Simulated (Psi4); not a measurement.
**Single-point calculation, with input and output: C3H12GaN**

The run: single-point calculation of C3H12GaN. Method and program: wB97X-D/def2-SVP, RKS (Psi4 1.11).

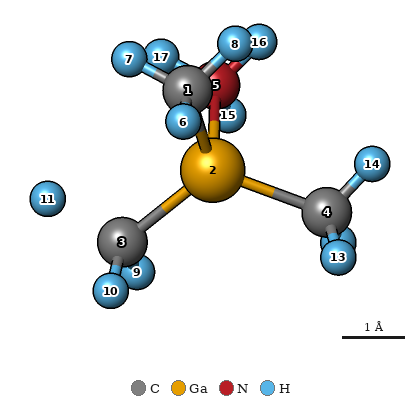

Figure 1. The structure as given in the input (ball-and-stick view, seen at a tilt; atoms are numbered from 1 in the order of the input). Sticks mark near contacts.

**Input (calc.inp)**
```
memory 1600 MB

molecule m {
  C     -0.768531     0.442091    -1.772743
  Ga     0.111659    -0.481849    -0.238873
  C      1.983299     0.039851     0.214947
  C     -0.466151    -2.344149     0.184377
  N     -0.913971     0.551141     1.390287
  H     -0.381611     0.057501    -2.721083
  H     -0.582661     1.520481    -1.768683
  H     -1.851361     0.284551    -1.785113
  H      2.284859    -0.318189     1.204077
  H      2.683879    -0.392559    -0.505593
  H      2.173270     1.449260     0.179340
  H     -0.126771    -2.668639     1.172827
  H     -0.045901    -3.046829    -0.541303
  H     -1.553591    -2.459759     0.144257
  H     -0.598101     0.206411     2.289407
  H     -1.915641     0.408791     1.331867
  H     -0.734121     1.547801     1.353497
  symmetry c1
}

set globals {
  reference rks
}

e, wfn = energy("wb97x-d/def2-SVP", return_wfn=True)
print_variables()
```

Hardware: 1 thread of AMD EPYC (Zen 3), 176 GiB of memory available, shared host.

Run as:
```bash
psi4 calc.inp calc.out -n 1
```

**Output**
```
Psi4 1.11 release

   => Loading Basis Set <=

    Name: DEF2-SVP
    Role: ORBITAL
    Keyword: BASIS

   => WB97X-D: Empirical Dispersion <=

    Chai and Head-Gordon Dispersion Correction

        s6 =       1.000000

         ---------------------------------------------------------
                                   SCF
                              RKS Reference
                        1 Threads,   1525 MiB Core
         ---------------------------------------------------------

  ==> Geometry <==

    Molecular point group: c1
    Full point group: C1

    Geometry (in Angstrom), charge = 0, multiplicity = 1:

       Center              X                  Y                   Z               Mass
    ------------   -----------------  -----------------  -----------------  -----------------
         C           -0.793170586392     0.833461850792    -1.672600453118    12.000000000000
         GA           0.087019413608    -0.090478149208    -0.138730453118    68.925573500000
         C            1.958659413608     0.431221850792     0.315089546882    12.000000000000
         C           -0.490790586392    -1.952778149208     0.284519546882    12.000000000000
         N           -0.938610586392     0.942511850792     1.490429546882    14.003074004430
         H           -0.406250586392     0.448871850792    -2.620940453118     1.007825032230
         H           -0.607300586392     1.911851850792    -1.668540453118     1.007825032230
         H           -1.876000586392     0.675921850792    -1.684970453118     1.007825032230
         H            2.260219413608     0.073181850792     1.304219546882     1.007825032230
         H            2.659239413608    -0.001188149208    -0.405450453118     1.007825032230
         H            2.148630413608     1.840630850792     0.279482546882     1.007825032230
         H           -0.151410586392    -2.277268149208     1.272969546882     1.007825032230
         H           -0.070540586392    -2.655458149208    -0.441160453118     1.007825032230
         H           -1.578230586392    -2.068388149208     0.244399546882     1.007825032230
         H           -0.622740586392     0.597781850792     2.389549546882     1.007825032230
         H           -1.940280586392     0.800161850792     1.432009546882     1.007825032230
         H           -0.758760586392     1.939171850792     1.453639546882     1.007825032230

  Running in c1 symmetry.

  Rotational constants: A =      0.08878  B =      0.08801  C =      0.08427 [cm^-1]
  Rotational constants: A =   2661.43331  B =   2638.35206  C =   2526.25991 [MHz]
  Nuclear repulsion =  391.743572703132031

  Charge       = 0
  Multiplicity = 1
  Electrons    = 68
  Nalpha       = 34
  Nbeta        = 34

  ==> Algorithm <==

  SCF Algorithm Type is DF.
  DIIS enabled.
  MOM disabled.
  Fractional occupation disabled.
  Guess Type is SAD.
  Energy threshold   = 1.00e-06
  Density threshold  = 1.00e-06
  Integral threshold = 1.00e-12

  ==> Primary Basis <==

  Basis Set: DEF2-SVP
    Blend: DEF2-SVP
    Number of shells: 72
    Number of basis functions: 148
    Number of Cartesian functions: 155
    Spherical Harmonics?: true
    Max angular momentum: 2

  ==> DFT Potential <==

   => LibXC <=

    Version 7.1.2

   => Composite Functional: WB97X-D <=

    wB97X-D Hyb-GGA Exchange-Correlation Functional

    Deriv               =              1
    GGA                 =           TRUE
    Meta                =          FALSE

    Exchange Hybrid     =           TRUE
    MP2 Hybrid          =          FALSE

   => Exchange-Correlation Functionals <=

    1.0000   wB97X-D range-separated functional

   => Exact (HF) Exchange <=

    0.7780            HF,LR [omega = 0.2000]
    0.2220               HF

   => LibXC Density Thresholds  <==

    XC_HYB_GGA_XC_WB97X_D:  1.00E-14

   => Molecular Quadrature <=

    Radial Scheme          =       TREUTLER
    Pruning Scheme         =           NONE
    Nuclear Scheme         =       TREUTLER

    Blocking Scheme        =         OCTREE
    BS radius alpha        =              1
    Pruning alpha          =              1
    Radial Points          =             75
    Spherical Points       =            302
    Total Points           =         363456
    Total Blocks           =           2695
    Max Points             =            256
    Max Functions          =            145
    Weights Tolerance      =       1.00E-15

   => Loading Basis Set <=

    Name: (DEF2-SVP AUX)
    Role: JKFIT
    Keyword: DF_BASIS_SCF

  ==> Integral Setup <==

  DFHelper Memory: AOs need 0.387 GiB; user supplied 0.387 GiB.
  SCF_SUBTYPE=INCORE selected. In-core MEM_DF algorithm will be used.
  Using in-core AOs.

  ==> MemDFJK: Density-Fitted J/K Matrices <==

    J tasked:                   Yes
    K tasked:                   Yes
    wK tasked:                  Yes
    Omega:                2.000E-01
    Memory [MiB]:               396
    Algorithm:                 Core
    Schwarz Cutoff:           1E-12
    Mask sparsity (%):       1.8535
    Fitting Condition:        1E-10

   => Auxiliary Basis Set <=

  Basis Set: (DEF2-SVP AUX)
    Blend: DEF2-UNIVERSAL-JKFIT
    Number of shells: 232
    Number of basis functions: 784
    Number of Cartesian functions: 971
    Spherical Harmonics?: true
    Max angular momentum: 5

  Cached 50.0% of DFT collocation blocks in 0.502 [GiB].

  Minimum eigenvalue in the overlap matrix is 8.3435613854E-03.
  Reciprocal condition number of the overlap matrix is 1.4460709495E-03.
    Using symmetric orthogonalization.

  ==> Pre-Iterations <==

  SCF Guess: Superposition of Atomic Densities via on-the-fly atomic UHF (no occupation information).

   -------------------------
    Irrep   Nso     Nmo
   -------------------------
     A        148     148
   -------------------------
    Total     148     148
   -------------------------

  ==> Iterations <==

                           Total Energy        Delta E     RMS |[F,P]|

   @DF-RKS iter SAD: -2096.30952867065707   -2.09631e+03   0.00000e+00
   @DF-RKS iter   1: -2098.76116332562651   -2.45163e+00   1.76952e-02 DIIS/ADIIS
   @DF-RKS iter   2: -2043.15412128788103    5.56070e+01   4.96308e-02 DIIS/ADIIS
   @DF-RKS iter   3: -2100.64923049282152   -5.74951e+01   3.23504e-03 DIIS/ADIIS
   @DF-RKS iter   4: -2100.74400509973884   -9.47746e-02   2.38896e-03 DIIS/ADIIS
   @DF-RKS iter   5: -2100.78303737904253   -3.90323e-02   5.12972e-04 DIIS/ADIIS
   @DF-RKS iter   6: -2100.78483325210937   -1.79587e-03   6.84850e-05 DIIS
   @DF-RKS iter   7: -2100.78488871965146   -5.54675e-05   2.21528e-05 DIIS
   @DF-RKS iter   8: -2100.78489488065270   -6.16100e-06   9.35559e-06 DIIS
   @DF-RKS iter   9: -2100.78489582578186   -9.45129e-07   1.44442e-06 DIIS
   @DF-RKS iter  10: -2100.78489585967372   -3.38919e-08   5.77349e-07 DIIS
  Energy and wave function converged.

  ==> Post-Iterations <==

   Electrons on quadrature grid:
      Ntotal   =   67.9999170022 ; deviation = -8.300e-05

    Orbital Energies [Eh]
    ---------------------

    Doubly Occupied:

       1A   -372.702641     2A    -45.995874     3A    -40.740203
       4A    -40.737165     5A    -40.737121     6A    -14.499317
       7A    -10.272687     8A    -10.245437     9A    -10.242771
      10A     -5.540080    11A     -3.823020    12A     -3.814448
      13A     -3.814250    14A     -1.013506    15A     -0.866269
      16A     -0.861911    17A     -0.861637    18A     -0.858298
      19A     -0.858100    20A     -0.743004    21A     -0.727284
      22A     -0.713930    23A     -0.617591    24A     -0.617242
      25A     -0.507207    26A     -0.455949    27A     -0.451934
      28A     -0.445874    29A     -0.440592    30A     -0.439272
      31A     -0.403899    32A     -0.390659    33A     -0.314343
      34A     -0.311934

    Virtual:

      35A      0.091501    36A      0.117034    37A      0.150694
      38A      0.163068    39A      0.175331    40A      0.188588
      41A      0.201567    42A      0.209454    43A      0.219876
      44A      0.237637    45A      0.248715    46A      0.252830
      47A      0.257553    48A      0.258302    49A      0.276473
      50A      0.283769    51A      0.359109    52A      0.425290
      53A      0.430162    54A      0.446843    55A      0.466446
      56A      0.467664    57A      0.558141    58A      0.576063
      59A      0.579696    60A      0.630115    61A      0.655168
      62A      0.656632    63A      0.666970    64A      0.685148
      65A      0.691583    66A      0.703752    67A      0.721592
      68A      0.738209    69A      0.763113    70A      0.775144
      71A      0.779012    72A      0.790398    73A      0.795895
      74A      0.805438    75A      0.815057    76A      0.826860
      77A      0.843710    78A      0.868362    79A      0.893691
      80A      0.898368    81A      0.932029    82A      0.952610
      83A      0.966361    84A      1.025051    85A      1.045229
      86A      1.078274    87A      1.268259    88A      1.272500
      89A      1.274631    90A      1.290095    91A      1.398149
      92A      1.405204    93A      1.439012    94A      1.498546
      95A      1.517065    96A      1.600628    97A      1.621152
      98A      1.642020    99A      1.658969   100A      1.661421
     101A      1.812905   102A      1.854921   103A      1.856425
     104A      1.870653   105A      1.875551   106A      1.884644
     107A      1.903312   108A      1.920241   109A      1.930586
     110A      1.935145   111A      1.944710   112A      1.956138
     113A      2.043804   114A      2.056776   115A      2.094638
     116A      2.104249   117A      2.113333   118A      2.153522
     119A      2.157151   120A      2.220877   121A      2.307411
     122A      2.323962   123A      2.379826   124A      2.398370
     125A      2.425600   126A      2.447310   127A      2.476545
     128A      2.487882   129A      2.509479   130A      2.542706
     131A      2.562803   132A      2.568593   133A      2.573311
     134A      2.575912   135A      2.627831   136A      2.828874
     137A      2.831903   138A      2.837440   139A      2.844621
     140A      2.941872   141A      2.961249   142A      3.051071
     143A      3.063808   144A      3.069101   145A      3.075953
     146A      3.082442   147A      3.383951   148A      3.385006

    Final Occupation by Irrep:
              A
    DOCC [    34 ]
    NA   [    34 ]
    NB   [    34 ]

  @DF-RKS Final Energy: -2100.78489585967372

   => Energetics <=

    Nuclear Repulsion Energy =            391.7435727031320312
    One-Electron Energy =               -3701.8036617377665607
    Two-Electron Energy =                1284.0244157474880922
    DFT Exchange-Correlation Energy =     -74.7405600717714549
    Empirical Dispersion Energy =          -0.0086625007555024
    VV10 Nonlocal Energy =                  0.0000000000000000
    Total Energy =                      -2100.7848958596737248

Computation Completed

Properties will be evaluated at   0.000000,   0.000000,   0.000000 [a0]

Properties computed using the SCF density matrix

 Multipole Moments:

 ------------------------------------------------------------------------------------
     Multipole            Electronic (a.u.)      Nuclear  (a.u.)        Total (a.u.)
 ------------------------------------------------------------------------------------

 L = 1.  Multiply by 2.5417464519 to convert [e a0] to [Debye]
 Dipole X            :          0.5384391           -1.4511375           -0.9126984
 Dipole Y            :         -1.0936997            1.7942285            0.7005289
 Dipole Z            :         -0.9980045            2.3614437            1.3634392
 Magnitude           :                                                    1.7840195

 ------------------------------------------------------------------------------------

	total time  =         32 seconds =       0.53 minutes

  Variable Map:
  ----------------------------------------------------------------------------
  "CURRENT ENERGY"                       =>   -2100.784895859674
  "CURRENT REFERENCE ENERGY"             =>   -2100.784895859674
  "DD SOLVATION ENERGY"                  =>       0.000000000000
  "DFT FUNCTIONAL TOTAL ENERGY"          =>   -2100.776233358918
  "DFT TOTAL ENERGY"                     =>   -2100.784895859674
  "DFT VV10 ENERGY"                      =>       0.000000000000
  "DFT XC ENERGY"                        =>     -74.740560071771
  "DISPERSION CORRECTION ENERGY"         =>      -0.008662500756
  "GRID ELECTRONS ALPHA"                 =>      33.999958501088
  "GRID ELECTRONS BETA"                  =>      33.999958501088
  "GRID ELECTRONS TOTAL"                 =>      67.999917002176
  "NUCLEAR REPULSION ENERGY"             =>     391.743572703132
  "ONE-ELECTRON ENERGY"                  =>   -3701.803661737767
  "PCM POLARIZATION ENERGY"              =>       0.000000000000
  "PE ENERGY"                            =>       0.000000000000
  "SCF ITERATION ENERGY"                 =>   -2100.784895859674
  "SCF ITERATIONS"                       =>      10.000000000000
  "SCF TOTAL ENERGY"                     =>   -2100.784895859674
  "TWO-ELECTRON ENERGY"                  =>    1284.024415747488
  "WB97X-D DISPERSION CORRECTION ENERGY" =>      -0.008662500756
  "XC GRID RADIAL POINTS"                =>      75.000000000000
  "XC GRID SPHERICAL POINTS"             =>     302.000000000000
  "XC GRID TOTAL POINTS"                 =>  363456.000000000000

  Array Variable Map:
  ----------------------------------------------------------------------------
  "CURRENT DIPOLE"                       =>      -0.912698392777 ... 1.363439159959 1 by 3
  "SCF DIPOLE"                           =>      -0.912698392777 ... 1.363439159959 1 by 3
  "SCF TOTAL ENERGIES"                   =>   -2096.309528670657 ... -2100.784895859674 1 by 11

    Psi4 run time: 0:00:32.06
```

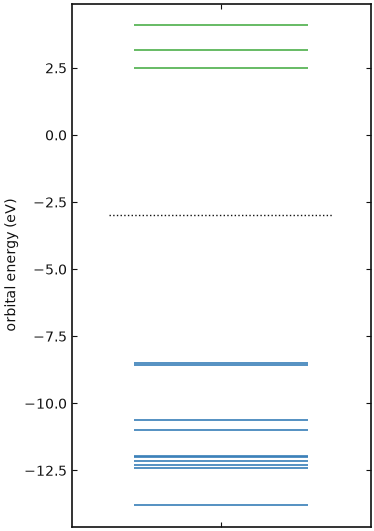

Figure 2. Orbital energies near the frontier; the dotted line parts filled from empty levels, and levels within 0.02 eV of each other stand side by side. Highest filled −8.49 eV, lowest empty 2.49 eV, 10.98 eV apart.

**Results in brief**

- outcome: converged
- total energy: −2100.784896 hartree
- dispersion energy: −0.008663 hartree
- basis functions: 148
- HOMO: −8.49 eV
- LUMO: 2.49 eV
- dipole moment: 4.53 D
- wall time: 34 s
- peak memory: 1.2 GiB
